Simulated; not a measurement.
**K$_{7}$CdZn$_{8}$F$_{23}$ (charge −1): geometry relaxation (part 1 of 2)**

The run: geometry relaxation of K$_{7}$CdZn$_{8}$F$_{23}$ (defect cell, 39 atoms in the cell, total charge −1). Method and program: DFT, PBEsol, PAW, plane waves.

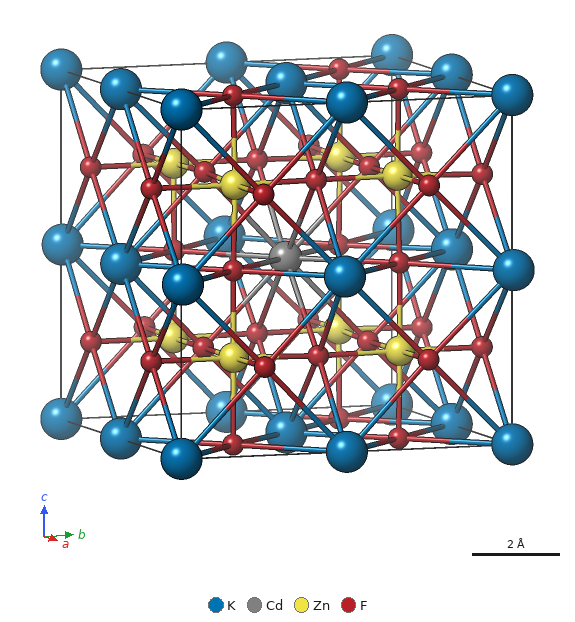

**Figure 1.** The starting structure (ball-and-stick view of the cell of the calculation, seen slightly off an axis).

Input
```yaml
crystal:
  lattice:
    - [8.104526, 0.000000, 0.000000]
    - [0.000000, 8.104526, 0.000000]
    - [0.000000, 0.000000, 8.104526]
  atoms:
    - { symbol: K, position: [0.001491, 0.000475, 0.000922] }
    - { symbol: K, position: [0.000495, 0.005087, 0.499424] }
    - { symbol: K, position: [0.998594, 0.501421, 0.999948] }
    - { symbol: K, position: [0.000395, 0.494953, 0.502195] }
    - { symbol: K, position: [0.500184, 0.999645, 0.001905] }
    - { symbol: K, position: [0.496480, 0.001713, 0.501272] }
    - { symbol: K, position: [0.499131, 0.500067, 0.998350] }
    - { symbol: Cd, position: [0.499189, 0.497502, 0.498759], spin: 0.333 }
    - { symbol: Zn, position: [0.246995, 0.249876, 0.250457], spin: 0.333 }
    - { symbol: Zn, position: [0.249027, 0.250394, 0.750244], spin: 0.333 }
    - { symbol: Zn, position: [0.246716, 0.750138, 0.254856] }
    - { symbol: Zn, position: [0.256447, 0.750569, 0.748757] }
    - { symbol: Zn, position: [0.748160, 0.250036, 0.251435] }
    - { symbol: Zn, position: [0.751800, 0.253417, 0.746242] }
    - { symbol: Zn, position: [0.746743, 0.753201, 0.249960] }
    - { symbol: Zn, position: [0.745011, 0.745619, 0.751902] }
    - { symbol: F, position: [0.247783, 0.252371, 0.500539] }
    - { symbol: F, position: [0.252153, 0.749614, 0.999326] }
    - { symbol: F, position: [0.251818, 0.748191, 0.496771] }
    - { symbol: F, position: [0.748689, 0.248280, 0.002184] }
    - { symbol: F, position: [0.752247, 0.247450, 0.501127] }
    - { symbol: F, position: [0.749384, 0.748549, 0.000247] }
    - { symbol: F, position: [0.749641, 0.751158, 0.502409] }
    - { symbol: F, position: [0.000926, 0.252404, 0.253343] }
    - { symbol: F, position: [0.998156, 0.249582, 0.746707] }
    - { symbol: F, position: [0.999807, 0.747893, 0.253638] }
    - { symbol: F, position: [0.998500, 0.750041, 0.752022] }
    - { symbol: F, position: [0.500657, 0.248241, 0.251895] }
    - { symbol: F, position: [0.502645, 0.251418, 0.754887] }
    - { symbol: F, position: [0.496350, 0.747681, 0.248675] }
    - { symbol: F, position: [0.502825, 0.749297, 0.748707] }
    - { symbol: F, position: [0.249995, 0.000035, 0.250229] }
    - { symbol: F, position: [0.247195, 0.999918, 0.749697] }
    - { symbol: F, position: [0.246675, 0.502803, 0.253297] }
    - { symbol: F, position: [0.250197, 0.502131, 0.751107] }
    - { symbol: F, position: [0.751246, 0.999720, 0.250959] }
    - { symbol: F, position: [0.748596, 0.001405, 0.745603] }
    - { symbol: F, position: [0.750701, 0.504949, 0.246400] }
    - { symbol: F, position: [0.749765, 0.498832, 0.750216] }
  symmetry: { detect: false }
kpoints:
  mp_grid: { grid: [1, 1, 1], shift: [0.25, 0.25, 0.25] }
hamiltonian:
  xc: pbesol
total_charge: -1
magnetization:
  spin_polarized: true
scf:
  occupations: { method: fermi_dirac, width: 0.01 }
relax:
  f_tol: 0.03
  max_steps: 80
  escape_saddle: false
  adjacent_minimum: "off"
output:
  forces: true
  eigenvalues: true
  populations: true
  charged_corrections: { epsilon: 8 }
```

Command:
```bash
dft run in.yaml --threads 8 --pin off --max-ram 13300MiB --runs-dir r --events-out ev --progress --plain
```

The program's output
```
Pseudopotentials: kind: paw
Functional definition: PBEsol
  exchange = pbesol_x
  correlation = pbesol_c
Crystal: 39 atoms, lattice volume = 532.332 Å³
Basis set: ecut = 420 eV, 10395 PW (Γ), exchange–correlation on 120×120×120 points (8 copies of the dense FFT grid, shifted against one another)
Bands: 210, of which v1, the nominal top of the filled ones, is band 171 counted from 1 (170 counted from 0)
Symmetry: 1 space group operations
k-points: 1
Non-local potential: K, projectors of the file, l = 0: 3, l = 1: 2, l = 2: 2
Non-local potential: Cd, projectors of the file, l = 0: 3, l = 1: 2, l = 2: 2, l = 3: 1
Non-local potential: Zn, projectors of the file, l = 0: 2, l = 1: 2, l = 2: 3, l = 3: 1
Non-local potential: F, projectors of the file, l = 0: 2, l = 1: 2, l = 2: 1
PAW form: soft (Blöchl's): semilocal exchange-correlation on the pseudo side does not see the compensation charge
PAW frozen core: K, regenerated for the run's functional, and the local potential with it (the file was generated under x = pbe(κ = 0.804, μ = 0.2195149727645171), c = pbe(β = 0.06672455060314922))
PAW frozen core: Cd, regenerated for the run's functional, and the local potential with it (the file was generated under x = pbe(κ = 0.804, μ = 0.2195149727645171), c = pbe(β = 0.06672455060314922))
PAW frozen core: Zn, regenerated for the run's functional, and the local potential with it (the file was generated under x = pbe(κ = 0.804, μ = 0.2195149727645171), c = pbe(β = 0.06672455060314922))
PAW frozen core: F, regenerated for the run's functional, and the local potential with it (the file was generated under x = pbe(κ = 0.804, μ = 0.2195149727645171), c = pbe(β = 0.06672455060314922))
PAW one-centre angular grid: K, 110 points (default); XC on 64 Gauss nodes
PAW one-centre angular grid: Cd, 590 points (default); XC on 64 Gauss nodes
PAW one-centre angular grid: Zn, 590 points (default); XC on 64 Gauss nodes
PAW one-centre angular grid: F, 110 points (default); XC on 64 Gauss nodes
Initial density: superposition of atomic densities (chi_scale 0.1, normalization cell, long waves kept (reshape's long-wave potential 0.30 eV rms))
Starting moments: Σ|m| = 0.999 μB on 3 of 39 sites
Initial wavefunctions: pseudopotential atomic-orbital guess
Functional: x = pbesol(κ = 0.804, μ = 0.12345679012345678), c = pbesol(β = 0.046)
SCF iter   1: F=—  HF=-63532.951479 eV  |F-HF|=—  |Δ(HF+E_count)|=         —  Δρ=1.07e-1 (↑9.92e-2 ↓1.07e-1)  dr2=1.84e2  dr2_m=5.51e-1  M=0.732 μB ∫|m|=0.741 μB  β_m=0.30  ethr=3.10e-3  ⟨swp⟩=6.0  Hψ=1602  notcnv=0  defer=52
preconditioner: auto → Resta (q_TF=auto, 2.533 Å⁻¹)  ε∞=4.7  [insulator: Δε(μ)=0.037 eV  Ē_g=14.899 eV  σ=0.010 eV  W_gap=0.73  n_scr=146 (ndim 8)  ℏωp=28.7 eV  f_vac=0.017  D(μ)=23.18/eV (n_scr^D=202)  ε∞_Penn≈4.7]
spin=Collinear: Resta preconditioning applied to the charge; magnetization (m = ρ↑ − ρ↓) channel mixes plain (no charge-response kernel on spin).
SCF iter   2: F=—  HF=-63488.213419 eV  |F-HF|=—  |Δ(HF+E_count)|=    4.47e1  Δρ=4.17e-2 (↑3.53e-2 ↓4.17e-2)  dr2=3.43e1  dr2_m=2.78e-1  M=1.000 μB ∫|m|=1.004 μB  β_m=0.30  ethr=3.10e-3  ⟨swp⟩=3.0  Hψ=842  notcnv=0  defer=70
SCF iter   3: F=—  HF=-63477.954191 eV  |F-HF|=—  |Δ(HF+E_count)|=    1.03e1  Δρ=1.80e-2 (↑1.57e-2 ↓1.80e-2)  dr2=7.20e0  dr2_m=1.37e-1  M=1.000 μB ∫|m|=1.007 μB  β_m=0.30  ethr=3.10e-3  ⟨swp⟩=3.0  Hψ=836  notcnv=0  defer=70
SCF iter   4: F=—  HF=-63474.708107 eV  |F-HF|=—  |Δ(HF+E_count)|=    3.25e0  Δρ=9.32e-3 (↑9.32e-3 ↓7.31e-3)  dr2=1.03e0  dr2_m=7.04e-2  M=1.000 μB ∫|m|=1.018 μB  β_m=0.30  ethr=2.11e-3  ⟨swp⟩=3.0  Hψ=832  notcnv=0  defer=70
SCF iter   5: F=—  HF=-63474.579329 eV  |F-HF|=—  |Δ(HF+E_count)|=   1.29e-1  Δρ=4.92e-3 (↑4.92e-3 ↓4.05e-3)  dr2=2.44e-1  dr2_m=3.70e-2  M=1.000 μB ∫|m|=1.017 μB  β_m=0.30  ethr=3.03e-4  ⟨swp⟩=2.0  Hψ=834  notcnv=0  defer=70
SCF iter   6: F=—  HF=-63474.569214 eV  |F-HF|=—  |Δ(HF+E_count)|=   1.01e-2  Δρ=3.57e-3 (↑3.57e-3 ↓3.00e-3)  dr2=1.18e-1  dr2_m=1.98e-2  M=1.000 μB ∫|m|=1.021 μB  β_m=0.30  ethr=7.17e-5  ⟨swp⟩=3.0  Hψ=368  notcnv=0  defer=70
Mixer restart at iter 6: flushing history
spin-set hold released at iteration 6 (site moments contracting): the magnetisation degrees of freedom join the quasi-Newton model from the next iteration; the mixer history was flushed
SCF iter   7: F=—  HF=-63474.562630 eV  |F-HF|=—  |Δ(HF+E_count)|=   6.58e-3  Δρ=2.48e-3 (↑2.48e-3 ↓1.99e-3)  dr2=6.05e-2  dr2_m=1.05e-2  M=1.000 μB ∫|m|=1.026 μB  β_m=0.62  ethr=3.45e-5  ⟨swp⟩=3.0  Hψ=362  notcnv=0  defer=70
SCF iter   8: F=—  HF=-63474.559718 eV  |F-HF|=—  |Δ(HF+E_count)|=   2.91e-3  Δρ=6.03e-4 (↑6.03e-4 ↓5.45e-4)  dr2=7.85e-3  dr2_m=2.10e-4  M=1.000 μB ∫|m|=1.044 μB  β_m=0.64  ethr=1.77e-5  ⟨swp⟩=3.0  Hψ=599  notcnv=0  defer=70
SCF iter   9: F=—  HF=-63474.558620 eV  |F-HF|=—  |Δ(HF+E_count)|=   1.10e-3  Δρ=2.53e-4 (↑2.53e-4 ↓2.15e-4)  dr2=1.10e-3  dr2_m=1.26e-5  M=1.000 μB ∫|m|=1.049 μB  β_m=0.81  ethr=2.30e-6  ⟨swp⟩=4.0  Hψ=729  notcnv=0  defer=67
SCF iter  10: F=—  HF=-63474.558803 eV  |F-HF|=—  |Δ(HF+E_count)|=   1.83e-4  Δρ=1.53e-4 (↑1.35e-4 ↓1.53e-4)  dr2=3.00e-4  dr2_m=7.33e-7  M=1.000 μB ∫|m|=1.050 μB  β_m=0.68  ethr=3.23e-7  ⟨swp⟩=2.0  Hψ=668  notcnv=0  defer=67
SCF iter  11: F=—  HF=-63474.558594 eV  |F-HF|=—  |Δ(HF+E_count)|=   2.09e-4  Δρ=3.19e-5 (↑2.93e-5 ↓3.19e-5)  dr2=1.68e-5  dr2_m=1.84e-7  M=1.000 μB ∫|m|=1.050 μB  β_m=0.66  ethr=8.78e-8  ⟨swp⟩=2.0  Hψ=693  notcnv=0  defer=67
SCF iter  12: F=-63474.558595 eV  HF=-63474.558594 eV  |F-HF|=1.42e-6  |Δ(HF+E_count)|=   7.87e-7  Δρ=1.17e-5 (↑1.17e-5 ↓1.05e-5)  dr2=2.18e-6  dr2_m=5.45e-8  M=1.000 μB ∫|m|=1.050 μB  ethr=4.92e-9  ⟨swp⟩=13.0  Hψ=2361  notcnv=0
SCF 1 converged in 12 iterations: F = -63474.558595 eV  dr2 = 2.18e-6
  greatest PAW one-centre occupation: 1.000 electrons in one spin orbital (limit 2), on the Cd atom at site 7 (counted from 0), in its partial waves of l = 0
relax step   1: F+E_penalty+E_count = -63474.55859495 eV  Δ(F+E_penalty+E_count) = +0.000e0 eV  max|allowed force component| = 5.123e-1 eV/Å  Δτ_max = 0.0000 Å  (12 SCF iters, dr2 threshold 2.25e-5 eV, accepted)
Initial density: handed on by an earlier stage of this run
Starting moments: Σ|m| = 0.999 μB on 3 of 39 sites; this step starts from the density that it was given
Initial wavefunctions: those handed on with the density
iter 1 solved again at ethr=5.40e-4 eV; its pass at ethr=3.10e-3 eV (dr2=1.84e0 eV) is discarded
SCF iter   1: F=—  HF=-63475.658881 eV  |F-HF|=—  |Δ(HF+E_count)|=         —  Δρ=8.55e-3 (↑7.76e-3 ↓8.55e-3)  dr2=1.85e0  dr2_m=7.69e-3  M=1.000 μB ∫|m|=1.039 μB  β_m=0.30  ethr=5.40e-4  ⟨swp⟩=1.0  Hψ=1501  notcnv=0  defer=70
preconditioner: auto → Resta (q_TF=auto, 2.533 Å⁻¹)  ε∞=4.3  [insulator: Δε(μ)=0.516 eV  Ē_g=15.720 eV  σ=0.010 eV  W_gap=1.00  n_scr=146 (ndim 8)  ℏωp=28.7 eV  f_vac=0.038  D(μ)=0.00/eV (n_scr^D=0)  ε∞_Penn≈4.3]
spin=Collinear: Resta preconditioning applied to the charge; magnetization (m = ρ↑ − ρ↓) channel mixes plain (no charge-response kernel on spin).
SCF iter   2: F=—  HF=-63475.311856 eV  |F-HF|=—  |Δ(HF+E_count)|=   3.47e-1  Δρ=5.62e-3 (↑5.04e-3 ↓5.62e-3)  dr2=8.78e-1  dr2_m=3.66e-3  M=1.000 μB ∫|m|=1.038 μB  β_m=0.60  ethr=5.40e-4  ⟨swp⟩=2.0  Hψ=486  notcnv=0  defer=70
SCF iter   3: F=—  HF=-63475.018061 eV  |F-HF|=—  |Δ(HF+E_count)|=   2.94e-1  Δρ=8.97e-4 (↑8.97e-4 ↓8.81e-4)  dr2=2.00e-2  dr2_m=1.18e-4  M=1.000 μB ∫|m|=1.034 μB  β_m=0.67  ethr=2.57e-4  ⟨swp⟩=2.5  Hψ=770  notcnv=0  defer=67
SCF iter   4: F=—  HF=-63475.014695 eV  |F-HF|=—  |Δ(HF+E_count)|=   3.37e-3  Δρ=4.99e-4 (↑4.99e-4 ↓4.71e-4)  dr2=4.72e-3  dr2_m=2.44e-5  M=1.000 μB ∫|m|=1.034 μB  β_m=0.65  ethr=5.88e-6  ⟨swp⟩=2.0  Hψ=698  notcnv=0  defer=67
SCF iter   5: F=—  HF=-63475.014701 eV  |F-HF|=—  |Δ(HF+E_count)|=   6.32e-6  Δρ=1.43e-4 (↑1.42e-4 ↓1.43e-4)  dr2=6.25e-4  dr2_m=3.68e-6  M=1.000 μB ∫|m|=1.034 μB  β_m=0.79  ethr=1.38e-6  ⟨swp⟩=2.0  Hψ=655  notcnv=0  defer=67
relax step   2: F+E_penalty+E_count = -63475.01476754 eV  Δ(F+E_penalty+E_count) = -4.562e-1 eV  max|allowed force component| = 4.153e-1 eV/Å  Δτ_max = 0.1600 Å  (8 SCF iters, dr2 threshold 1.64e-5 eV, accepted)
preconditioner: auto → Resta (q_TF=auto, 2.533 Å⁻¹)  ε∞=4.4  [insulator: Δε(μ)=0.591 eV  Ē_g=15.646 eV  σ=0.010 eV  W_gap=1.00  n_scr=146 (ndim 8)  ℏωp=28.7 eV  f_vac=0.038  D(μ)=0.00/eV (n_scr^D=0)  ε∞_Penn≈4.4]
spin=Collinear: Resta preconditioning applied to the charge; magnetization (m = ρ↑ − ρ↓) channel mixes plain (no charge-response kernel on spin).
relax step   3: F+E_penalty+E_count = -63475.15244498 eV  Δ(F+E_penalty+E_count) = -1.377e-1 eV  max|allowed force component| = 1.871e-1 eV/Å  Δτ_max = 0.2000 Å  (8 SCF iters, dr2 threshold 1.08e-5 eV, accepted)
preconditioner: auto → Resta (q_TF=auto, 2.533 Å⁻¹)  ε∞=4.3  [insulator: Δε(μ)=0.668 eV  Ē_g=15.710 eV  σ=0.010 eV  W_gap=1.00  n_scr=146 (ndim 8)  ℏωp=28.7 eV  f_vac=0.038  D(μ)=0.00/eV (n_scr^D=0)  ε∞_Penn≈4.3]
spin=Collinear: Resta preconditioning applied to the charge; magnetization (m = ρ↑ − ρ↓) channel mixes plain (no charge-response kernel on spin).
relax step   4: F+E_penalty+E_count = -63475.21004828 eV  Δ(F+E_penalty+E_count) = -5.760e-2 eV  max|allowed force component| = 5.620e-2 eV/Å  Δτ_max = 0.0753 Å  (7 SCF iters, dr2 threshold 7.10e-6 eV, accepted)
SCF iter   1: F=—  HF=-63475.231350 eV  |F-HF|=—  |Δ(HF+E_count)|=         —  Δρ=2.39e-3 (↑2.23e-3 ↓2.39e-3)  dr2=4.62e-2  dr2_m=3.23e-4  M=1.000 μB ∫|m|=1.034 μB  β_m=0.30  ethr=2.14e-4  ⟨swp⟩=3.0  Hψ=764  notcnv=0  defer=71
preconditioner: auto → Resta (q_TF=auto, 2.533 Å⁻¹)  ε∞=4.3  [insulator: Δε(μ)=0.654 eV  Ē_g=15.714 eV  σ=0.010 eV  W_gap=1.00  n_scr=146 (ndim 8)  ℏωp=28.7 eV  f_vac=0.038  D(μ)=0.00/eV (n_scr^D=0)  ε∞_Penn≈4.3]
spin=Collinear: Resta preconditioning applied to the charge; magnetization (m = ρ↑ − ρ↓) channel mixes plain (no charge-response kernel on spin).
SCF iter   2: F=—  HF=-63475.220551 eV  |F-HF|=—  |Δ(HF+E_count)|=   1.08e-2  Δρ=1.59e-3 (↑1.48e-3 ↓1.59e-3)  dr2=2.03e-2  dr2_m=1.60e-4  M=1.000 μB ∫|m|=1.034 μB  β_m=0.59  ethr=1.35e-5  ⟨swp⟩=2.0  Hψ=492  notcnv=0  defer=71
SCF iter   3: F=—  HF=-63475.212880 eV  |F-HF|=—  |Δ(HF+E_count)|=   7.67e-3  Δρ=1.61e-4 (↑1.61e-4 ↓1.58e-4)  dr2=1.82e-4  dr2_m=1.95e-6  M=1.000 μB ∫|m|=1.034 μB  β_m=0.69  ethr=5.95e-6  ⟨swp⟩=2.5  Hψ=662  notcnv=0  defer=71
SCF iter   4: F=—  HF=-63475.212926 eV  |F-HF|=—  |Δ(HF+E_count)|=   4.59e-5  Δρ=6.88e-5 (↑6.88e-5 ↓6.79e-5)  dr2=5.26e-5  dr2_m=1.64e-7  M=1.000 μB ∫|m|=1.034 μB  β_m=0.70  ethr=5.34e-8  ⟨swp⟩=2.0  Hψ=668  notcnv=0  defer=71
SCF iter   5: F=—  HF=-63475.213819 eV  |F-HF|=—  |Δ(HF+E_count)|=   8.93e-4  Δρ=1.34e-5 (↑1.33e-5 ↓1.34e-5)  dr2=6.27e-6  dr2_m=1.01e-8  M=1.000 μB ∫|m|=1.034 μB  β_m=0.77  ethr=1.54e-8  ⟨swp⟩=2.0  Hψ=662  notcnv=0  defer=71
SCF iter   6: F=—  HF=-63475.213819 eV  |F-HF|=—  |Δ(HF+E_count)|=   2.65e-7  Δρ=8.22e-6 (↑8.22e-6 ↓8.20e-6)  dr2=1.32e-6  dr2_m=8.49e-10  M=1.000 μB ∫|m|=1.034 μB  β_m=0.72  ethr=1.84e-9  ⟨swp⟩=2.0  Hψ=622  notcnv=0  defer=71
SCF iter   7: F=—  HF=-63475.213819 eV  |F-HF|=—  |Δ(HF+E_count)|=   2.40e-7  Δρ=4.15e-6 (↑4.14e-6 ↓4.15e-6)  dr2=2.93e-7  dr2_m=2.84e-10  M=1.000 μB ∫|m|=1.034 μB  β_m=0.70  ethr=3.86e-10  ⟨swp⟩=2.0  Hψ=580  notcnv=0  defer=71
SCF iter   8: F=-63475.213819 eV  HF=-63475.213819 eV  |F-HF|=1.87e-9  |Δ(HF+E_count)|=   1.65e-8  Δρ=1.40e-6 (↑1.40e-6 ↓1.35e-6)  dr2=3.81e-8  dr2_m=5.76e-11  M=1.000 μB ∫|m|=1.034 μB  ethr=2.93e-11  ⟨swp⟩=11.0  Hψ=1727  notcnv=0
SCF 5 converged in 8 iterations: F = -63475.213819 eV  dr2 = 3.81e-8
relax step   5: F+E_penalty+E_count = -63475.21381886 eV  Δ(F+E_penalty+E_count) = -3.771e-3 eV  max|allowed force component| = 6.024e-2 eV/Å  Δτ_max = 0.0450 Å  (8 SCF iters, accepted)
SCF iter   1: F=—  HF=-63475.215860 eV  |F-HF|=—  |Δ(HF+E_count)|=         —  Δρ=6.96e-4 (↑6.32e-4 ↓6.96e-4)  dr2=4.15e-3  dr2_m=5.92e-5  M=1.000 μB ∫|m|=1.034 μB  β_m=0.30  ethr=1.10e-5  ⟨swp⟩=3.0  Hψ=823  notcnv=0  defer=71
preconditioner: auto → Resta (q_TF=auto, 2.533 Å⁻¹)  ε∞=4.3  [insulator: Δε(μ)=0.662 eV  Ē_g=15.707 eV  σ=0.010 eV  W_gap=1.00  n_scr=146 (ndim 8)  ℏωp=28.7 eV  f_vac=0.038  D(μ)=0.00/eV (n_scr^D=0)  ε∞_Penn≈4.3]
spin=Collinear: Resta preconditioning applied to the charge; magnetization (m = ρ↑ − ρ↓) channel mixes plain (no charge-response kernel on spin).
SCF iter   2: F=—  HF=-63475.214974 eV  |F-HF|=—  |Δ(HF+E_count)|=   8.86e-4  Δρ=4.69e-4 (↑4.24e-4 ↓4.69e-4)  dr2=1.89e-3  dr2_m=2.90e-5  M=1.000 μB ∫|m|=1.034 μB  β_m=0.60  ethr=1.22e-6  ⟨swp⟩=1.0  Hψ=484  notcnv=0  defer=71
SCF iter   3: F=—  HF=-63475.214285 eV  |F-HF|=—  |Δ(HF+E_count)|=   6.89e-4  Δρ=4.61e-5 (↑4.57e-5 ↓4.61e-5)  dr2=1.88e-5  dr2_m=2.85e-7  M=1.000 μB ∫|m|=1.034 μB  β_m=0.70  ethr=5.53e-7  ⟨swp⟩=2.5  Hψ=669  notcnv=0  defer=71
SCF iter   4: F=—  HF=-63475.215190 eV  |F-HF|=—  |Δ(HF+E_count)|=   9.05e-4  Δρ=2.11e-5 (↑2.11e-5 ↓2.08e-5)  dr2=6.24e-6  dr2_m=2.80e-8  M=1.000 μB ∫|m|=1.034 μB  β_m=0.67  ethr=5.51e-9  ⟨swp⟩=2.0  Hψ=670  notcnv=0  defer=71
SCF iter   5: F=—  HF=-63475.215189 eV  |F-HF|=—  |Δ(HF+E_count)|=   1.24e-6  Δρ=4.72e-6 (↑4.72e-6 ↓4.64e-6)  dr2=8.05e-7  dr2_m=1.96e-9  M=1.000 μB ∫|m|=1.034 μB  β_m=0.73  ethr=1.83e-9  ⟨swp⟩=2.0  Hψ=644  notcnv=0  defer=71
SCF iter   6: F=—  HF=-63475.215189 eV  |F-HF|=—  |Δ(HF+E_count)|=   8.01e-9  Δρ=3.44e-6 (↑3.38e-6 ↓3.44e-6)  dr2=2.03e-7  dr2_m=4.75e-10  M=1.000 μB ∫|m|=1.034 μB  β_m=0.69  ethr=2.36e-10  ⟨swp⟩=2.0  Hψ=598  notcnv=0  defer=71
SCF iter   7: F=-63475.215189 eV  HF=-63475.215189 eV  |F-HF|=8.65e-9  |Δ(HF+E_count)|=   2.02e-8  Δρ=1.52e-6 (↑1.50e-6 ↓1.52e-6)  dr2=3.66e-8  dr2_m=1.73e-10  M=1.000 μB ∫|m|=1.034 μB  ethr=2.93e-11  ⟨swp⟩=10.0  Hψ=1563  notcnv=0
SCF 6 converged in 7 iterations: F = -63475.215189 eV  dr2 = 3.66e-8
relax step   6: F+E_penalty+E_count = -63475.21518894 eV  Δ(F+E_penalty+E_count) = -1.370e-3 eV  max|allowed force component| = 1.342e-2 eV/Å  Δτ_max = 0.0128 Å  (7 SCF iters, accepted)
```

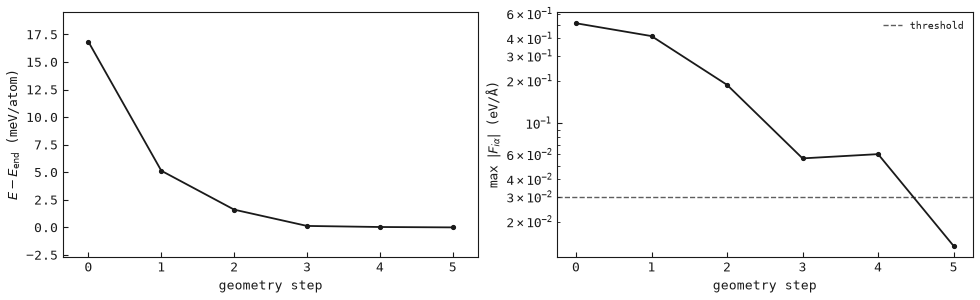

**Figure 2.** Progress of the relaxation, step by step (the first geometry is step 0 here and step 1 in the log).

Timing: the PBEsol relaxation behind this (39 atoms in its input) took 25 s on 8 threads of Intel Xeon Platinum 8488C. The host was shared, and the program was a development build.
